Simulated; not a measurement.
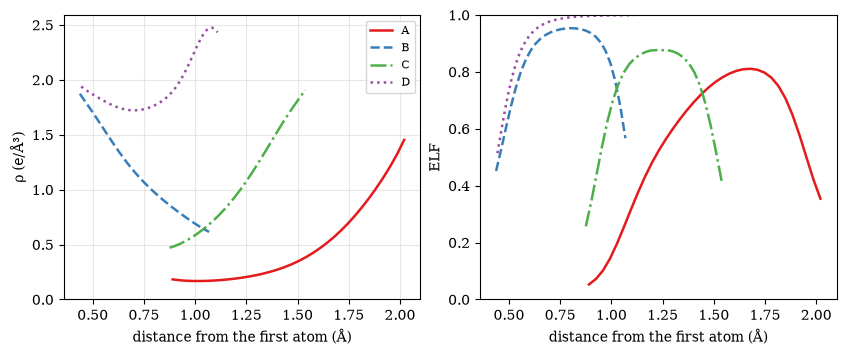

CH$_{4}$AlBrCl$_{2}$. Total electron density and ELF along straight lines between neighbouring atoms. The curves leave out the atomic cores.

Method: RKS PBE-D4/def2-SVP.

| atom | x (Å) | y (Å) | z (Å) |
| --- | --- | --- | --- |
| Al | 0.0274 | -0.0280 | 0.0920 |
| Cl | -0.0151 | 0.2729 | 2.2603 |
| Cl | 1.8529 | 0.5822 | -0.7990 |
| C | -1.6570 | -0.0714 | -0.8739 |
| H | -2.4331 | -0.6366 | -0.3189 |
| H | -2.0336 | 0.9630 | -1.0251 |
| H | -1.5328 | -0.5321 | -1.8754 |
| Br | 0.4769 | -2.6714 | 0.6524 |
| H | 0.3525 | -1.8100 | 1.8536 |

Question: Which curve belongs to which contact (Al–Br, Al–Cl, C–Al and C–H)? The first atom named is at distance zero.

Answer: Curve A: Al–Br (2.74 Å): ρ at the midpoint is about 0.25 e/Å³, with its minimum of 0.17 e/Å³ about 1.0 Å from Al; the ELF peaks at about 0.80 in the valence shell of Br, 1.1 Å from its nucleus, and is about 0.65 at the midpoint. Curve B: C–Al (1.94 Å): ρ at the midpoint is about 0.73 e/Å³; the ELF peaks at about 0.95 between the atoms (a shared but strongly polarised pair). Curve C: Al–Cl (2.12 Å): ρ at the midpoint is about 0.67 e/Å³; the ELF peaks at about 0.90 in the valence shell of Cl, 0.9 Å from its nucleus, and is about 0.80 at the midpoint. Curve D: C–H (1.11 Å): ρ is about 1.8 e/Å³ halfway; the ELF climbs to about 1 towards the hydrogen, as it does in any bond to H (a covalent bond by its length).

Time and hardware: the PBE-D4/def2-SVP relaxation behind this (9 atoms in its input) took 27 s on 4 threads of Arm Neoverse V1, with a peak memory of 0.19 GiB. Command: `dft run input.yaml --threads 4 --pin off --max-ram 5120MiB --backend cpu --events-out ev --progress --plain --runs-dir out`. The host was shared with other jobs. The program was a development build.
